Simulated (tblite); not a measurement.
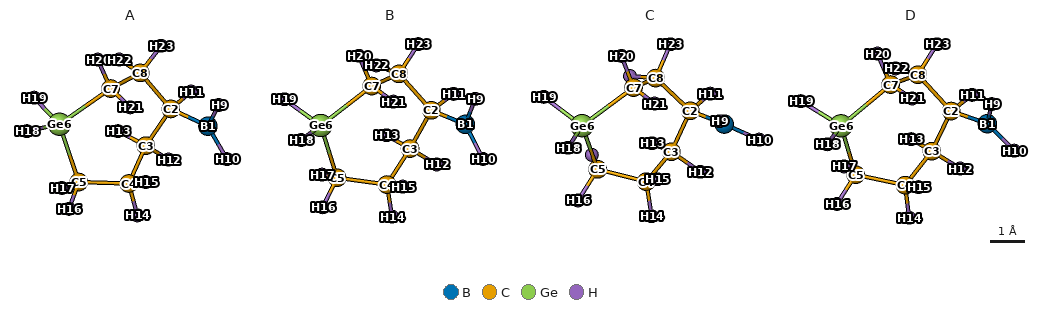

4 geometries from one relaxation of C$_{6}$H$_{15}$BGe, in shuffled order. Style: ball-and-stick. Shown at a tilt.

All numbers below come from tblite 0.8.0, GFN2-xTB geometry optimisation, gas phase. 

Question: Order the frames from highest to lowest energy.

Answer: C, D, B, A. They are steps 0, 34, 90, 134, at +15.6 kcal/mol, +1.95 kcal/mol, +0.58 kcal/mol relative to the last. The atom that moves furthest after the best rigid fit is H17 (1.09 Å). By element the largest moves are H 1.09 Å, C 0.47 Å, Ge 0.33 Å, B 0.15 Å. Some distances before and after: C5–Ge6 1.935 → 1.986 Å, Ge6–H18 1.556 → 1.511 Å, C3–C4 1.492 → 1.537 Å, C7–C8 1.484 → 1.526 Å. Among the angles between lasting bonds that change: C2–B1–H9 127.4° → 120.6°, C3–C4–C5 106.8° → 113.1°, H18–Ge6–H19 110.7° → 104.7°. Among other motions, torsion angles change about C5–Ge6 by about 45°, B1–C2 by about 40°, C4–C5 by about 35°. The energy falls by 15.6 kcal/mol in 134 geometry steps.

The GFN2-xTB geometry optimisation behind this (23 atoms in its input) needed 1.9 s (wall time) on one thread of Arm Neoverse N1, with a peak memory of 0.18 GiB. The host was shared, so the time is rough.
